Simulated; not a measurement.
## SiH3: geometry relaxation

System: SiH3, multiplicity 2.
Method: B3LYP/def2-SVP, UKS.

Figures and captions count atoms from 1; the log counts them from 0 in places.

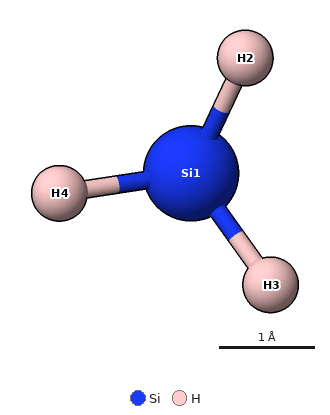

The structure as given in the input (ball-and-stick view, seen on its broad side; atoms are numbered from 1 in the order of the input).

Input file
```yaml
crystal:
  periodic: [false, false, false]
  atoms:
    - symbol: Si
      position_ang: [1.135000, 0.371100, -0.891700]
    - symbol: H
      position_ang: [0.798700, 0.860600, -2.255200]
    - symbol: H
      position_ang: [1.981700, -0.845200, -1.013900]
    - symbol: H
      position_ang: [1.887800, 1.425600, -0.163800]
basis:
  gaussian:
    orbitals: def2-SVP
relax: {}
hamiltonian:
  xc: {name: B3LYP}
magnetization:
  spin_polarized: true
  initial_magnetization: 1
```

Launched with:
```bash
dft run input.yaml --threads 1 --pin off --max-ram 3480MiB --events-out events.jsonl --progress --plain --runs-dir runs
```

Log
```
The last accepted step is kept in runs//last_step.txt (removed where the run ends without a failure and the disk answers)
Functional definition: B3LYP
  name "B3LYP"
  parameter a0 = 0.2
  parameter ax = 0.72
  parameter ac = 0.81
  exchange = (1 - a0 - ax)*slater_x + ax*b88_x + a0*exact_x
  correlation = (1 - ac)*vwn_rpa_c + ac*lyp_c
338 factors; integrals over basis functions are off by at most 1.3e-4 eV
mean field evaluation 1: about -7922.4755 eV, gradient 6.1e0 eV
mean field evaluation 2: about -7922.7716 eV, gradient 2.2e0 eV
mean field evaluation 4: about -7922.8179 eV, gradient 6.1e-2 eV
mean field evaluation 8: about -7922.8176 eV, gradient 8.1e-4 eV
mean field -7922.81763273 eV, -291.1581777242 hartree, gradient 2.7e-5 eV, S^2 0.751367; 0 other end points of the search recorded, 0 dependent functions left out
the calculation of the forces begins
reference -7922.81781519 eV, -291.1581844293 hartree; 9, 8 occupied and 24, 25 virtual orbitals, 338 factors
relax step   1: F+E_penalty+E_count = -7922.81763273 eV  Δ(F+E_penalty+E_count) = +0.000e0 eV  max|allowed force component| = 1.752e-1 eV/Å  Δτ_max = 0.0000 Å  (20 SCF iters, accepted)
these checks for a lower state are left out or cut short: starts, cluster_reference, orbital_swaps, neighbouring_geometries, increment
338 factors; integrals over basis functions are off by at most 1.3e-4 eV
mean field evaluation 16: about -7922.8267 eV, gradient 1.5e-5 eV
mean field -7922.82674785 eV, -291.1585126988 hartree, gradient 1.5e-5 eV, S^2 0.751548; 0 other end points of the search recorded, 0 dependent functions left out
the calculation of the forces begins
reference -7922.82692953 eV, -291.1585193751 hartree; 9, 8 occupied and 24, 25 virtual orbitals, 338 factors
relax step   2: F+E_penalty+E_count = -7922.82674785 eV  Δ(F+E_penalty+E_count) = -9.115e-3 eV  max|allowed force component| = 5.238e-2 eV/Å  Δτ_max = 0.0463 Å  (21 SCF iters, accepted)
these checks for a lower state are left out or cut short: starts, cluster_reference, orbital_swaps, neighbouring_geometries, increment
338 factors; integrals over basis functions are off by at most 1.3e-4 eV
mean field -7922.82765113 eV, -291.1585458937 hartree, gradient 8.8e-6 eV, S^2 0.751497; 0 other end points of the search recorded, 0 dependent functions left out
the calculation of the forces begins
reference -7922.82783301 eV, -291.1585525774 hartree; 9, 8 occupied and 24, 25 virtual orbitals, 338 factors
relax step   3: F+E_penalty+E_count = -7922.82765113 eV  Δ(F+E_penalty+E_count) = -9.033e-4 eV  max|allowed force component| = 3.043e-3 eV/Å  Δτ_max = 0.0111 Å  (20 SCF iters, accepted)
338 factors; integrals over basis functions are off by at most 1.3e-4 eV
mean field evaluation 32: about -7922.8277 eV, gradient 5.8e-3 eV
```

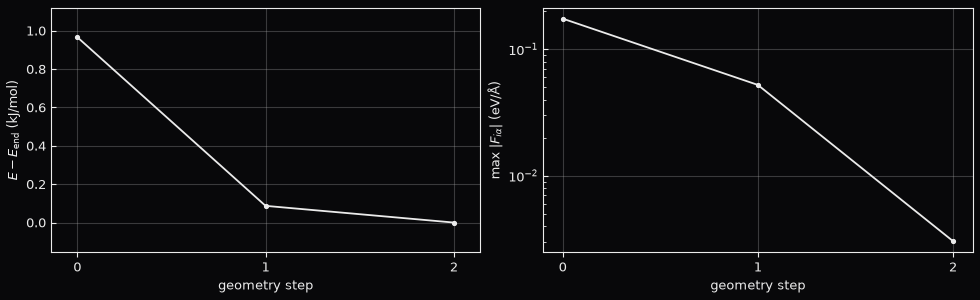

Progress of the relaxation, step by step (the first geometry is step 0 here and step 1 in the log).

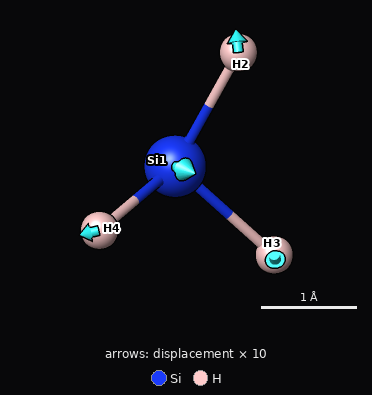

The starting structure with the displacements as teal arrows, magnified 10 times (ball-and-stick view, seen at a tilt). The two geometries are laid on each other by the best rigid fit. Si1 moves most after the best rigid fit: 0.035 Å. By element the largest moves are Si 0.035 Å, H 0.027 Å. Among the contacts that change: Si1–H2 1.487 → 1.493 Å. Among the angles that change: H2–Si1–H3 108.8° → 111.1°. The energy falls by 0.97 kJ/mol in 2 geometry steps. The largest force component goes from 0.18 to 0.003 eV/Å. (Atoms are counted from 1 in the order of the input.)

```
mean field -7922.82765113 eV, -291.1585458937 hartree, gradient 8.8e-6 eV, S^2 0.751497; 1 other end points of the search recorded, 0 dependent functions left out
the calculation of the forces begins
reference -7922.82783301 eV, -291.1585525774 hartree; 9, 8 occupied and 24, 25 virtual orbitals, 338 factors
Total energy: -7922.82783301 eV, -291.1585525774 hartree
Atom 0 at     1.163659     0.377623    -0.911038 Å, force    -0.003043    -0.002249    -0.001285 eV/Å
Atom 1 at     0.775631     0.866887    -2.267112 Å, force     0.001139    -0.000303     0.001056 eV/Å
Atom 2 at     1.980278    -0.868757    -1.002887 Å, force     0.000226     0.001006    -0.000324 eV/Å
Atom 3 at     1.883632     1.436347    -0.143563 Å, force     0.001679     0.001546     0.000552 eV/Å
Dipole moment:    -0.011904    -0.003099     0.007111 e Å
```

Trajectory as extended XYZ (Å, eV, eV/Å), 3 frames, from step=1 to step=3
```
4
Properties=species:S:1:pos:R:3:forces:R:3 step=1 energy=-7922.81763
Si    1.1350    0.3711   -0.8917    0.1335   0.0188  -0.1156
H     0.7987    0.8606   -2.2552   -0.1474   0.0448  -0.1012
H     1.9817   -0.8452   -1.0139    0.0097  -0.1752   0.0606
H     1.8878    1.4256   -0.1638    0.0042   0.1116   0.1562
4
Properties=species:S:1:pos:R:3:forces:R:3 step=2 energy=-7922.82675
Si    1.1728    0.3798   -0.9169   -0.0524  -0.0152   0.0284
H     0.7689    0.8685   -2.2703    0.0438  -0.0119   0.0282
H     1.9795   -0.8754   -0.9997    0.0007   0.0487  -0.0179
H     1.8820    1.4391   -0.1378    0.0078  -0.0216  -0.0387
4
Properties=species:S:1:pos:R:3:forces:R:3 step=3 energy=-7922.82765
Si    1.1637    0.3776   -0.9110   -0.0030  -0.0022  -0.0013
H     0.7756    0.8669   -2.2671    0.0011  -0.0003   0.0011
H     1.9803   -0.8688   -1.0029    0.0002   0.0010  -0.0003
H     1.8836    1.4363   -0.1436    0.0017   0.0015   0.0006
```

Summary

```csv
quantity,value
outcome,converged
total energy,−291.158553 hartree
basis functions,33
largest force,0.004 eV/Å
⟨S²⟩,0.751
SCF solution under orbital rotations,stable
dipole moment,0.07 D
hardware,"1 thread of Arm Neoverse V1, 24 GiB of memory available, shared host"
wall time,2.6 s
peak memory,0.09 GiB
```
